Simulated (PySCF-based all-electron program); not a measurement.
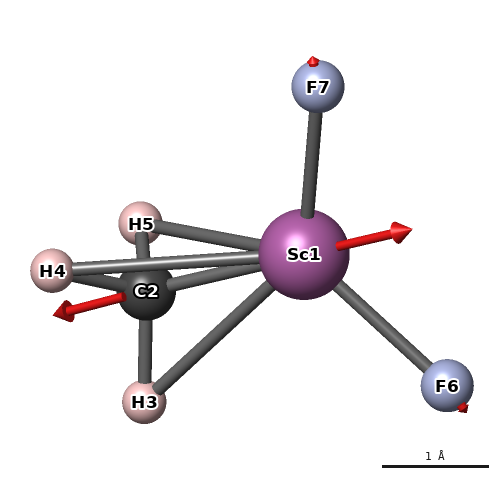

Arrows show the forces on the atoms, 0.1 Å of arrow for 1 eV/Å; forces under a tenth of the largest aren't drawn. Charge 0, singlet. Level of theory: PBE, all-electron, scalar-relativistic (Koelling-Harmon), large uncontracted Gaussian sets (PySCF-based all-electron program).

Question: Along which bond is the force strongest?

Answer: Sc1–C2, now 1.792 Å: the forces push its atoms apart, so a first step downhill lengthens it.

List the force components in the frame of the picture (x right, y up, z towards the viewer), in eV/Å.

```csv
atom,Fx,Fy,Fz
Sc1,7.06,1.65,4.37
C2,−6.79,−1.78,−4.18
H3,−0.17,−0.06,−0.16
H4,−0.25,0.06,−0.13
H5,−0.24,0.03,−0.15
F6,0.56,−0.78,−0.14
F7,−0.17,0.87,0.39
```
